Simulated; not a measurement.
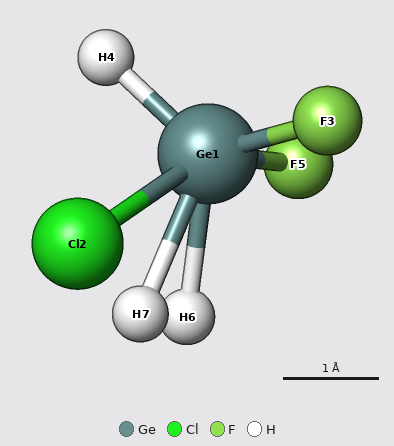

Fig. 1: The input geometry (ball-and-stick view, seen at a tilt; atoms are numbered from 1 in the order of the input). Sticks mark near contacts.

Molecular dynamics, with input and output: GeH3ClF2 (part 1 of 3)

GeH3ClF2, computed with RKS PBE0-D4/def2-SVP.

It belongs to a series of runs on one base structure; here: dynamics from the highest image of the converged band. Figures and captions count atoms from 1; the log counts them from 0 in places.

## The input
```yaml
crystal:
  periodic: [false, false, false]
  atoms:
    - { symbol: Ge, position_ang: [-0.28667, 0.077686, -0.029371] }
    - { symbol: Cl, position_ang: [-0.06303, 0.867903, 2.305308] }
    - { symbol: F, position_ang: [1.27209, -0.632397, 0.050963] }
    - { symbol: H, position_ang: [-0.506098, 1.489823, -0.540754] }
    - { symbol: F, position_ang: [-0.968998, -0.925222, -1.280555] }
    - { symbol: H, position_ang: [-1.510593, -0.745068, 0.931141] }
    - { symbol: H, position_ang: [-1.1265, -0.238825, 1.634869] }
basis:
  gaussian: { orbitals: def2-SVP }
hamiltonian:
  xc: pbe0
  dispersion: d4
md:
  timestep: 0.5
  n_steps: 200
  ensemble: nve
  temperature: 100.0
  initial_velocities: maxwell_boltzmann
  seed: 10817
```

Command:
```bash
dft run input.yaml --threads 2 --pin off --max-ram 3072MiB --backend cpu --events-out ev --progress --plain --runs-dir out
```

## What the program printed
```
Engine: dft, aarch64-unknown-linux-gnu
Functional definition: PBE0
  parameter a = 0.25
  parameter kappa = 0.804
  parameter beta = 0.06672455060314922
  exchange = (1 - a)*pbe_x(kappa = kappa, mu = beta*pi^2/3) + a*exact_x
  correlation = pbe_c(beta = beta)
950 factors; integrals over basis functions are off by at most 2.9e-4 eV
mean field evaluation 1: about -74488.6078 eV, gradient 4.6e1 eV
mean field evaluation 2: about -74482.2185 eV, gradient 7.9e1 eV
mean field evaluation 4: about -74491.8613 eV, gradient 2.3e0 eV
mean field evaluation 8: about -74491.8847 eV, gradient 1.6e-1 eV
mean field evaluation 16: about -74491.8848 eV, gradient 1.3e-5 eV
mean field -74491.88476629 eV, -2737.5262727482 hartree, gradient 1.3e-5 eV, S^2 0.000000; 0 other end points of the search recorded, 0 dependent functions left out
the calculation of the forces begins
reference -74491.88478702 eV, -2737.5262735099 hartree; 35, 35 occupied and 58, 58 virtual orbitals, 950 factors
md step     0: t =     0.00 fs  T =   100.0 K  F+E_penalty+E_count = -74491.99551299 eV  E_kin = 0.064630 eV  conserved = -74491.93088300 eV  (27 SCF iters)
these checks for a lower state are left out or cut short: starts, cluster_reference, orbital_swaps, neighbouring_geometries, increment
950 factors; integrals over basis functions are off by at most 2.9e-4 eV
mean field -74491.88432493 eV, -2737.5262565285 hartree, gradient 2.0e-5 eV, S^2 0.000000; 0 other end points of the search recorded, 0 dependent functions left out
the calculation of the forces begins
reference -74491.88434567 eV, -2737.5262572905 hartree; 35, 35 occupied and 58, 58 virtual orbitals, 950 factors
md step     1: t =     0.50 fs  T =    99.2 K  F+E_penalty+E_count = -74491.99501620 eV  E_kin = 0.064136 eV  conserved = -74491.93088014 eV  (25 SCF iters)
[... from here on the SCF iterations and repeated set-up lines of each step are left out, up to the last step ...]
md step     2: t =     1.00 fs  T =    97.0 K  F+E_penalty+E_count = -74491.99357982 eV  E_kin = 0.062710 eV  conserved = -74491.93087021 eV  (25 SCF iters)
md step     3: t =     1.50 fs  T =    93.6 K  F+E_penalty+E_count = -74491.99136477 eV  E_kin = 0.060510 eV  conserved = -74491.93085480 eV  (25 SCF iters)
md step     4: t =     2.00 fs  T =    89.4 K  F+E_penalty+E_count = -74491.98861873 eV  E_kin = 0.057782 eV  conserved = -74491.93083625 eV  (25 SCF iters)
md step     5: t =     2.50 fs  T =    84.8 K  F+E_penalty+E_count = -74491.98563858 eV  E_kin = 0.054821 eV  conserved = -74491.93081734 eV  (25 SCF iters)
md step     6: t =     3.00 fs  T =    80.3 K  F+E_penalty+E_count = -74491.98272622 eV  E_kin = 0.051925 eV  conserved = -74491.93080083 eV  (25 SCF iters)
md step     7: t =     3.50 fs  T =    76.4 K  F+E_penalty+E_count = -74491.98014505 eV  E_kin = 0.049356 eV  conserved = -74491.93078897 eV  (25 SCF iters)
md step     8: t =     4.00 fs  T =    73.2 K  F+E_penalty+E_count = -74491.97808395 eV  E_kin = 0.047301 eV  conserved = -74491.93078317 eV  (25 SCF iters)
md step     9: t =     4.50 fs  T =    70.9 K  F+E_penalty+E_count = -74491.97663483 eV  E_kin = 0.045851 eV  conserved = -74491.93078357 eV  (25 SCF iters)
md step    10: t =     5.00 fs  T =    69.6 K  F+E_penalty+E_count = -74491.97578854 eV  E_kin = 0.044999 eV  conserved = -74491.93078970 eV  (25 SCF iters)
md step    11: t =     5.50 fs  T =    69.1 K  F+E_penalty+E_count = -74491.97544748 eV  E_kin = 0.044648 eV  conserved = -74491.93079948 eV  (25 SCF iters)
md step    12: t =     6.00 fs  T =    69.1 K  F+E_penalty+E_count = -74491.97545635 eV  E_kin = 0.044646 eV  conserved = -74491.93081036 eV  (25 SCF iters)
md step    13: t =     6.50 fs  T =    69.4 K  F+E_penalty+E_count = -74491.97564310 eV  E_kin = 0.044824 eV  conserved = -74491.93081942 eV  (25 SCF iters)
md step    14: t =     7.00 fs  T =    69.7 K  F+E_penalty+E_count = -74491.97586477 eV  E_kin = 0.045041 eV  conserved = -74491.93082399 eV  (25 SCF iters)
md step    15: t =     7.50 fs  T =    70.0 K  F+E_penalty+E_count = -74491.97605018 eV  E_kin = 0.045228 eV  conserved = -74491.93082187 eV  (25 SCF iters)
md step    16: t =     8.00 fs  T =    70.3 K  F+E_penalty+E_count = -74491.97623364 eV  E_kin = 0.045422 eV  conserved = -74491.93081212 eV  (25 SCF iters)
md step    17: t =     8.50 fs  T =    70.8 K  F+E_penalty+E_count = -74491.97657215 eV  E_kin = 0.045777 eV  conserved = -74491.93079470 eV  (25 SCF iters)
md step    18: t =     9.00 fs  T =    72.1 K  F+E_penalty+E_count = -74491.97734442 eV  E_kin = 0.046573 eV  conserved = -74491.93077113 eV  (24 SCF iters)
md step    19: t =     9.50 fs  T =    74.6 K  F+E_penalty+E_count = -74491.97892758 eV  E_kin = 0.048184 eV  conserved = -74491.93074392 eV  (25 SCF iters)
md step    20: t =    10.00 fs  T =    79.0 K  F+E_penalty+E_count = -74491.98175475 eV  E_kin = 0.051038 eV  conserved = -74491.93071658 eV  (25 SCF iters)
md step    21: t =    10.50 fs  T =    86.0 K  F+E_penalty+E_count = -74491.98625764 eV  E_kin = 0.055564 eV  conserved = -74491.93069411 eV  (28 SCF iters)
md step    22: t =    11.00 fs  T =    96.1 K  F+E_penalty+E_count = -74491.99279832 eV  E_kin = 0.062118 eV  conserved = -74491.93068030 eV  (25 SCF iters)
md step    23: t =    11.50 fs  T =   109.7 K  F+E_penalty+E_count = -74492.00160758 eV  E_kin = 0.070929 eV  conserved = -74491.93067852 eV  (25 SCF iters)
md step    24: t =    12.00 fs  T =   126.9 K  F+E_penalty+E_count = -74492.01273697 eV  E_kin = 0.082047 eV  conserved = -74491.93069026 eV  (25 SCF iters)
md step    25: t =    12.50 fs  T =   147.5 K  F+E_penalty+E_count = -74492.02604159 eV  E_kin = 0.095327 eV  conserved = -74491.93071421 eV  (26 SCF iters)
md step    26: t =    13.00 fs  T =   170.9 K  F+E_penalty+E_count = -74492.04120699 eV  E_kin = 0.110462 eV  conserved = -74491.93074508 eV  (29 SCF iters)
md step    27: t =    13.50 fs  T =   196.6 K  F+E_penalty+E_count = -74492.05783263 eV  E_kin = 0.127058 eV  conserved = -74491.93077512 eV  (29 SCF iters)
md step    28: t =    14.00 fs  T =   224.0 K  F+E_penalty+E_count = -74492.07556349 eV  E_kin = 0.144770 eV  conserved = -74491.93079328 eV  (29 SCF iters)
md step    29: t =    14.50 fs  T =   252.9 K  F+E_penalty+E_count = -74492.09425078 eV  E_kin = 0.163460 eV  conserved = -74491.93079057 eV  (29 SCF iters)
md step    30: t =    15.00 fs  T =   283.6 K  F+E_penalty+E_count = -74492.11407531 eV  E_kin = 0.183310 eV  conserved = -74491.93076559 eV  (29 SCF iters)
md step    31: t =    15.50 fs  T =   316.9 K  F+E_penalty+E_count = -74492.13555126 eV  E_kin = 0.204823 eV  conserved = -74491.93072866 eV  (29 SCF iters)
md step    32: t =    16.00 fs  T =   353.8 K  F+E_penalty+E_count = -74492.15934912 eV  E_kin = 0.228649 eV  conserved = -74491.93070021 eV  (30 SCF iters)
md step    33: t =    16.50 fs  T =   395.0 K  F+E_penalty+E_count = -74492.18596993 eV  E_kin = 0.255268 eV  conserved = -74491.93070187 eV  (31 SCF iters)
md step    34: t =    17.00 fs  T =   440.5 K  F+E_penalty+E_count = -74492.21542374 eV  E_kin = 0.284682 eV  conserved = -74491.93074138 eV  (31 SCF iters)
md step    35: t =    17.50 fs  T =   489.4 K  F+E_penalty+E_count = -74492.24712291 eV  E_kin = 0.316318 eV  conserved = -74491.93080536 eV  (31 SCF iters)
md step    36: t =    18.00 fs  T =   540.3 K  F+E_penalty+E_count = -74492.28009060 eV  E_kin = 0.349223 eV  conserved = -74491.93086726 eV  (31 SCF iters, 3 dispersion substeps)
md step    37: t =    18.50 fs  T =   591.8 K  F+E_penalty+E_count = -74492.31337789 eV  E_kin = 0.382476 eV  conserved = -74491.93090216 eV  (31 SCF iters, 3 dispersion substeps)
md step    38: t =    19.00 fs  T =   643.0 K  F+E_penalty+E_count = -74492.34644745 eV  E_kin = 0.415546 eV  conserved = -74491.93090150 eV  (31 SCF iters, 3 dispersion substeps)
md step    39: t =    19.50 fs  T =   693.9 K  F+E_penalty+E_count = -74492.37931284 eV  E_kin = 0.448437 eV  conserved = -74491.93087585 eV  (30 SCF iters, 3 dispersion substeps)
md step    40: t =    20.00 fs  T =   745.1 K  F+E_penalty+E_count = -74492.41238054 eV  E_kin = 0.481532 eV  conserved = -74491.93084811 eV  (30 SCF iters, 3 dispersion substeps)
md step    41: t =    20.50 fs  T =   797.2 K  F+E_penalty+E_count = -74492.44609409 eV  E_kin = 0.515252 eV  conserved = -74491.93084253 eV  (28 SCF iters, 3 dispersion substeps)
md step    42: t =    21.00 fs  T =   850.5 K  F+E_penalty+E_count = -74492.48055355 eV  E_kin = 0.549679 eV  conserved = -74491.93087490 eV  (30 SCF iters, 3 dispersion substeps)
md step    43: t =    21.50 fs  T =   904.1 K  F+E_penalty+E_count = -74492.51527231 eV  E_kin = 0.584328 eV  conserved = -74491.93094461 eV  (30 SCF iters, 3 dispersion substeps)
md step    44: t =    22.00 fs  T =   956.5 K  F+E_penalty+E_count = -74492.54918914 eV  E_kin = 0.618158 eV  conserved = -74491.93103162 eV  (30 SCF iters, 3 dispersion substeps)
md step    45: t =    22.50 fs  T =  1005.5 K  F+E_penalty+E_count = -74492.58098467 eV  E_kin = 0.649885 eV  conserved = -74491.93109994 eV  (30 SCF iters, 3 dispersion substeps)
md step    46: t =    23.00 fs  T =  1049.9 K  F+E_penalty+E_count = -74492.60964110 eV  E_kin = 0.678529 eV  conserved = -74491.93111237 eV  (30 SCF iters, 3 dispersion substeps)
md step    47: t =    23.50 fs  T =  1089.2 K  F+E_penalty+E_count = -74492.63500479 eV  E_kin = 0.703949 eV  conserved = -74491.93105555 eV  (31 SCF iters, 3 dispersion substeps)
md step    48: t =    24.00 fs  T =  1124.9 K  F+E_penalty+E_count = -74492.65797130 eV  E_kin = 0.727014 eV  conserved = -74491.93095778 eV  (32 SCF iters, 3 dispersion substeps)
md step    49: t =    24.50 fs  T =  1159.1 K  F+E_penalty+E_count = -74492.68002851 eV  E_kin = 0.749149 eV  conserved = -74491.93087978 eV  (31 SCF iters, 3 dispersion substeps)
md step    50: t =    25.00 fs  T =  1193.7 K  F+E_penalty+E_count = -74492.70233371 eV  E_kin = 0.771462 eV  conserved = -74491.93087183 eV  (32 SCF iters, 3 dispersion substeps)
md step    51: t =    25.50 fs  T =  1228.6 K  F+E_penalty+E_count = -74492.72497325 eV  E_kin = 0.794041 eV  conserved = -74491.93093190 eV  (32 SCF iters, 3 dispersion substeps)
md step    52: t =    26.00 fs  T =  1262.6 K  F+E_penalty+E_count = -74492.74700889 eV  E_kin = 0.816003 eV  conserved = -74491.93100581 eV  (32 SCF iters, 3 dispersion substeps)
md step    53: t =    26.50 fs  T =  1293.9 K  F+E_penalty+E_count = -74492.76727699 eV  E_kin = 0.836242 eV  conserved = -74491.93103547 eV  (31 SCF iters, 3 dispersion substeps)
md step    54: t =    27.00 fs  T =  1321.8 K  F+E_penalty+E_count = -74492.78527446 eV  E_kin = 0.854275 eV  conserved = -74491.93099917 eV  (31 SCF iters, 3 dispersion substeps)
md step    55: t =    27.50 fs  T =  1347.0 K  F+E_penalty+E_count = -74492.80150705 eV  E_kin = 0.870589 eV  conserved = -74491.93091832 eV  (31 SCF iters, 3 dispersion substeps)
md step    56: t =    28.00 fs  T =  1371.4 K  F+E_penalty+E_count = -74492.81717359 eV  E_kin = 0.886337 eV  conserved = -74491.93083682 eV  (31 SCF iters, 3 dispersion substeps)
md step    57: t =    28.50 fs  T =  1396.7 K  F+E_penalty+E_count = -74492.83349535 eV  E_kin = 0.902701 eV  conserved = -74491.93079431 eV  (31 SCF iters, 3 dispersion substeps)
md step    58: t =    29.00 fs  T =  1423.9 K  F+E_penalty+E_count = -74492.85109775 eV  E_kin = 0.920288 eV  conserved = -74491.93080985 eV  (31 SCF iters, 3 dispersion substeps)
md step    59: t =    29.50 fs  T =  1452.6 K  F+E_penalty+E_count = -74492.86971334 eV  E_kin = 0.938836 eV  conserved = -74491.93087748 eV  (31 SCF iters, 3 dispersion substeps)
md step    60: t =    30.00 fs  T =  1481.3 K  F+E_penalty+E_count = -74492.88830222 eV  E_kin = 0.957344 eV  conserved = -74491.93095781 eV  (28 SCF iters, 3 dispersion substeps)
md step    61: t =    30.50 fs  T =  1508.0 K  F+E_penalty+E_count = -74492.90560896 eV  E_kin = 0.974606 eV  conserved = -74491.93100324 eV  (31 SCF iters, 3 dispersion substeps)
md step    62: t =    31.00 fs  T =  1531.7 K  F+E_penalty+E_count = -74492.92092037 eV  E_kin = 0.989945 eV  conserved = -74491.93097530 eV  (31 SCF iters, 3 dispersion substeps)
md step    63: t =    31.50 fs  T =  1553.1 K  F+E_penalty+E_count = -74492.93464553 eV  E_kin = 1.003768 eV  conserved = -74491.93087742 eV  (31 SCF iters, 3 dispersion substeps)
md step    64: t =    32.00 fs  T =  1574.3 K  F+E_penalty+E_count = -74492.94823784 eV  E_kin = 1.017470 eV  conserved = -74491.93076773 eV  (30 SCF iters, 3 dispersion substeps)
md step    65: t =    32.50 fs  T =  1597.7 K  F+E_penalty+E_count = -74492.96332666 eV  E_kin = 1.032606 eV  conserved = -74491.93072077 eV  (30 SCF iters, 3 dispersion substeps)
md step    66: t =    33.00 fs  T =  1624.4 K  F+E_penalty+E_count = -74492.98060769 eV  E_kin = 1.049840 eV  conserved = -74491.93076818 eV  (31 SCF iters, 3 dispersion substeps)
md step    67: t =    33.50 fs  T =  1653.3 K  F+E_penalty+E_count = -74492.99938003 eV  E_kin = 1.068510 eV  conserved = -74491.93087025 eV  (31 SCF iters, 3 dispersion substeps)
md step    68: t =    34.00 fs  T =  1682.2 K  F+E_penalty+E_count = -74493.01813637 eV  E_kin = 1.087185 eV  conserved = -74491.93095171 eV  (31 SCF iters, 3 dispersion substeps)
md step    69: t =    34.50 fs  T =  1709.3 K  F+E_penalty+E_count = -74493.03568658 eV  E_kin = 1.104725 eV  conserved = -74491.93096171 eV  (31 SCF iters, 3 dispersion substeps)
md step    70: t =    35.00 fs  T =  1734.5 K  F+E_penalty+E_count = -74493.05192086 eV  E_kin = 1.121016 eV  conserved = -74491.93090479 eV  (31 SCF iters, 3 dispersion substeps)
md step    71: t =    35.50 fs  T =  1759.1 K  F+E_penalty+E_count = -74493.06775367 eV  E_kin = 1.136929 eV  conserved = -74491.93082500 eV  (31 SCF iters, 3 dispersion substeps)
md step    72: t =    36.00 fs  T =  1785.1 K  F+E_penalty+E_count = -74493.08445297 eV  E_kin = 1.153680 eV  conserved = -74491.93077271 eV  (31 SCF iters, 3 dispersion substeps)
md step    73: t =    36.50 fs  T =  1813.5 K  F+E_penalty+E_count = -74493.10285186 eV  E_kin = 1.172072 eV  conserved = -74491.93078010 eV  (31 SCF iters, 3 dispersion substeps)
md step    74: t =    37.00 fs  T =  1844.3 K  F+E_penalty+E_count = -74493.12284737 eV  E_kin = 1.191996 eV  conserved = -74491.93085113 eV  (31 SCF iters, 3 dispersion substeps)
md step    75: t =    37.50 fs  T =  1875.9 K  F+E_penalty+E_count = -74493.14336194 eV  E_kin = 1.212413 eV  conserved = -74491.93094872 eV  (31 SCF iters, 3 dispersion substeps)
md step    76: t =    38.00 fs  T =  1905.9 K  F+E_penalty+E_count = -74493.16282980 eV  E_kin = 1.231802 eV  conserved = -74491.93102830 eV  (30 SCF iters, 3 dispersion substeps)
md step    77: t =    38.50 fs  T =  1932.4 K  F+E_penalty+E_count = -74493.17996943 eV  E_kin = 1.248930 eV  conserved = -74491.93103939 eV  (31 SCF iters, 3 dispersion substeps)
md step    78: t =    39.00 fs  T =  1955.1 K  F+E_penalty+E_count = -74493.19454177 eV  E_kin = 1.263573 eV  conserved = -74491.93096829 eV  (30 SCF iters, 3 dispersion substeps)
md step    79: t =    39.50 fs  T =  1975.4 K  F+E_penalty+E_count = -74493.20754293 eV  E_kin = 1.276683 eV  conserved = -74491.93085957 eV  (26 SCF iters, 3 dispersion substeps)
md step    80: t =    40.00 fs  T =  1995.6 K  F+E_penalty+E_count = -74493.22054669 eV  E_kin = 1.289756 eV  conserved = -74491.93079077 eV  (31 SCF iters, 3 dispersion substeps)
md step    81: t =    40.50 fs  T =  2017.2 K  F+E_penalty+E_count = -74493.23455554 eV  E_kin = 1.303741 eV  conserved = -74491.93081421 eV  (31 SCF iters, 3 dispersion substeps)
md step    82: t =    41.00 fs  T =  2039.8 K  F+E_penalty+E_count = -74493.24924277 eV  E_kin = 1.318333 eV  conserved = -74491.93090957 eV  (30 SCF iters, 3 dispersion substeps)
md step    83: t =    41.50 fs  T =  2061.3 K  F+E_penalty+E_count = -74493.26324424 eV  E_kin = 1.332238 eV  conserved = -74491.93100618 eV  (31 SCF iters, 3 dispersion substeps)
md step    84: t =    42.00 fs  T =  2079.8 K  F+E_penalty+E_count = -74493.27521352 eV  E_kin = 1.344174 eV  conserved = -74491.93103937 eV  (30 SCF iters, 3 dispersion substeps)
md step    85: t =    42.50 fs  T =  2094.6 K  F+E_penalty+E_count = -74493.28476506 eV  E_kin = 1.353767 eV  conserved = -74491.93099835 eV  (31 SCF iters, 3 dispersion substeps)
md step    86: t =    43.00 fs  T =  2107.0 K  F+E_penalty+E_count = -74493.29264475 eV  E_kin = 1.361726 eV  conserved = -74491.93091830 eV  (30 SCF iters, 3 dispersion substeps)
md step    87: t =    43.50 fs  T =  2118.7 K  F+E_penalty+E_count = -74493.30018216 eV  E_kin = 1.369331 eV  conserved = -74491.93085100 eV  (31 SCF iters, 3 dispersion substeps)
md step    88: t =    44.00 fs  T =  2131.6 K  F+E_penalty+E_count = -74493.30848231 eV  E_kin = 1.377647 eV  conserved = -74491.93083557 eV  (30 SCF iters, 3 dispersion substeps)
md step    89: t =    44.50 fs  T =  2146.0 K  F+E_penalty+E_count = -74493.31781496 eV  E_kin = 1.386933 eV  conserved = -74491.93088152 eV  (31 SCF iters, 3 dispersion substeps)
md step    90: t =    45.00 fs  T =  2160.7 K  F+E_penalty+E_count = -74493.32745643 eV  E_kin = 1.396489 eV  conserved = -74491.93096719 eV  (30 SCF iters, 3 dispersion substeps)
md step    91: t =    45.50 fs  T =  2173.9 K  F+E_penalty+E_count = -74493.33603317 eV  E_kin = 1.404988 eV  conserved = -74491.93104515 eV  (30 SCF iters, 3 dispersion substeps)
```

Run time: the PBE0-D4/def2-SVP dynamics run behind this (7 atoms in its input) took 7 min (wall time) on 2 threads of Arm Neoverse V1, with a peak memory of 0.2 GiB. The host was shared, so the time is rough. The program was a development build.
